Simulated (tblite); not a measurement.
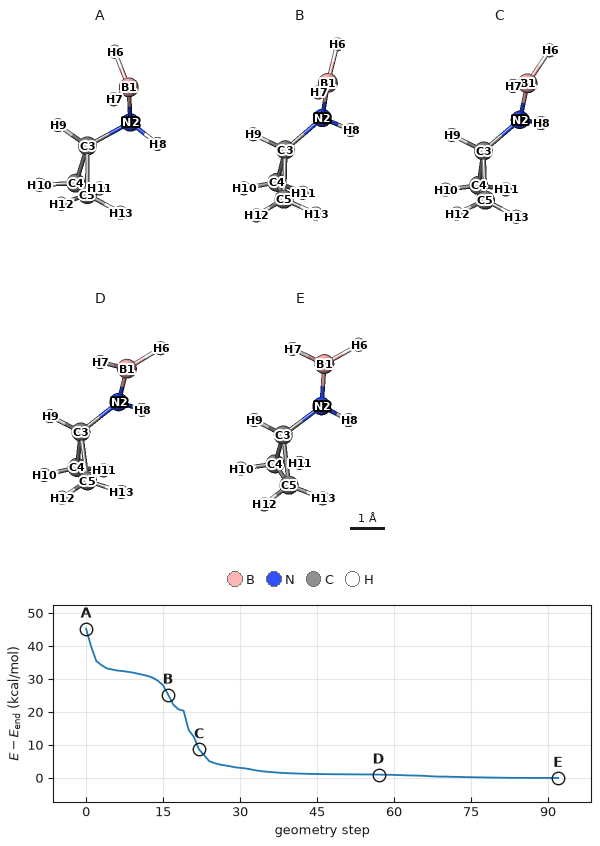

Frames of a relaxation of C$_{3}$H$_{8}$BN, marked on the history of the run. A ball-and-stick model, seen from a free direction.

Level of theory: GFN2-xTB geometry optimisation, gas phase in tblite. 

Describe the path.

Answer. Over 92 geometry steps the energy falls by 45.3 kcal/mol. The largest moves after the best rigid fit, 1.35 Å, are those of H6 and H7. By element the largest moves are H 1.35 Å, N 0.52 Å, C 0.36 Å, B 0.27 Å. Near-neighbour distances that change, for instance: B1–N2 1.559 → 1.378 Å, C3–H9 1.118 → 1.082 Å, C4–H10 1.114 → 1.079 Å, N2–C3 1.453 → 1.423 Å. Bond angles that change, for instance: B1–N2–C3 103.6° → 127.4°, B1–N2–H8 110.2° → 120.8°, H6–B1–H7 114.2° → 122.3°. From step 0 to 16: H6 moves most (0.71 Å), energy −20.1 kcal/mol. From step 16 to 22: H8 moves most (0.42 Å), energy −16.6 kcal/mol. From step 22 to 57: H6 moves most (0.56 Å), energy −7.65 kcal/mol. From step 57 to 92: H7 moves most (0.66 Å), energy −1.01 kcal/mol.

```
step  E − E(0), kcal/mol
   0                0.00
   1               -5.50
   2               -9.84
   3              -11.06
   4              -12.05
   5              -12.37
   6              -12.70
   7              -12.85
   8              -13.07
   9              -13.30
  10              -13.63
  14              -15.82
  19              -24.91
  23              -38.36
  27              -41.49
  32              -42.66
  36              -43.50
  40              -43.90
  45              -44.10
  49              -44.18
  53              -44.22
  57              -44.29
  62              -44.49
  66              -44.66
  70              -44.89
  75              -45.08
  79              -45.18
  83              -45.26
  88              -45.29
  92              -45.30
```

The GFN2-xTB geometry optimisation behind this (13 atoms in its input) needed 0.36 s on one thread of Arm Neoverse V1, with a peak memory of 0.18 GiB. The host was shared with other jobs, which can slow a run.
